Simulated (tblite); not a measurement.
C₃H₃F₂GeO₂: frequency calculation

C₃H₃F₂GeO₂, multiplicity 2, computed with GFN2-xTB harmonic vibrations, gas phase (tblite 0.8.0).

It belongs to a series of runs on one base structure; here: H removed from Ge.

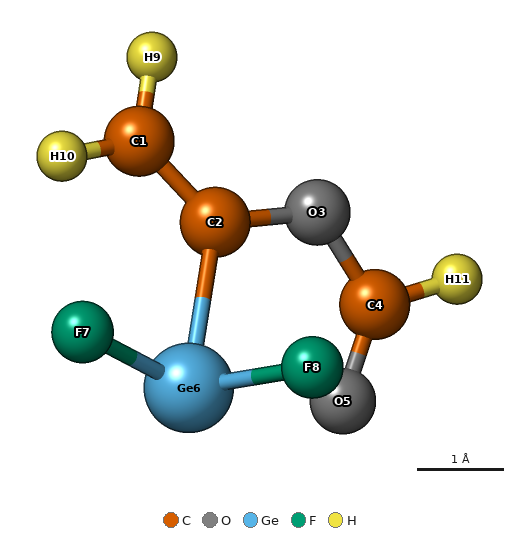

Figure 1. The structure (ball-and-stick view, seen at a tilt; atoms are numbered from 1 in the order of the input). Sticks mark near contacts. Bond lengths as drawn: C–C 1.31 Å, C–Ge 2.20 Å, C–H 1.08 to 1.10 Å, C–O 1.20 to 1.36 Å and F–Ge 1.83 to 1.85 Å.

### The input
```
{"job": {"kind": "ir", "xc": "GFN2-xTB", "basis": "xTB"}, "charge": 0, "multiplicity": 2}
C     -0.725968     1.558079    -0.639204
C     -0.054691     0.514530    -0.216142
O      1.104510     0.547526     0.485213
C      1.860890    -0.534860     0.577613
O      1.669868    -1.581940     0.027901
Ge    -0.885156    -1.508060    -0.474179
F     -2.618812    -0.911555    -0.722482
F     -1.028211    -1.755070     1.329985
H     -0.374016     2.569075    -0.474725
H     -1.663200     1.431370    -1.150754
H      2.720212    -0.326423     1.230810
```

The first line tells a small driver script what to run in tblite; the rest is the geometry in Å.

Machine: 1 CPU thread, shared host.

Launch command:
```bash
OMP_NUM_THREADS=1 python <driver script> task.json out
```

### Log
```
mode    cm-1     km/mol
  1      39.1      2.11
  2      66.4      4.30
  3      89.0      0.78
  4     120.8      8.64
  5     147.6      5.15
  6     175.0      7.34
  7     203.3      7.45
  8     262.7     27.92
  9     285.5      7.54
 10     365.6     82.58
 11     375.5     36.76
 12     395.9    147.83
 13     420.5      4.22
 14     625.7     14.95
 15     767.1     42.73
 16     865.6     39.68
 17     886.8      9.51
 18     924.0      5.50
 19    1051.7    180.17
 20    1152.7    341.73
 21    1325.9      1.11
 22    1336.0     14.20
 23    1686.4     26.42
 24    1730.9    398.76
 25    2878.8     32.10
 26    3015.8      3.42
 27    3129.4      9.52
```

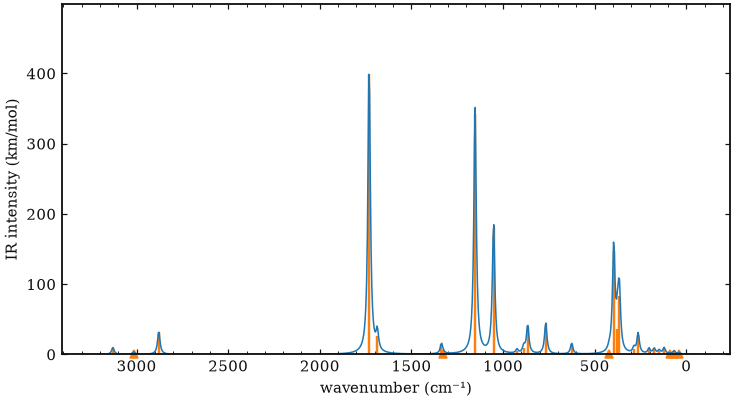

Figure 2. Harmonic infrared spectrum, unscaled: sticks (degenerate modes added up, dark ones marked on the axis) with a Lorentzian envelope of 16 cm⁻¹ full width, scaled to the tallest stick. 27 modes from 39 to 3129 cm⁻¹, none imaginary. The strongest line is at 1731 cm⁻¹ (399 km/mol).

### Key numbers

| quantity | value |
| --- | --- |
| outcome | converged |
| total energy | −749.1874 eV |
| zero-point energy | 34.7730 kcal/mol |
| peak memory | 0.18 GiB |

The GFN2-xTB harmonic vibrations run behind this (11 atoms in its input) took 0.24 s of wall time on one thread of Arm Neoverse V2. The machine was shared with other jobs.
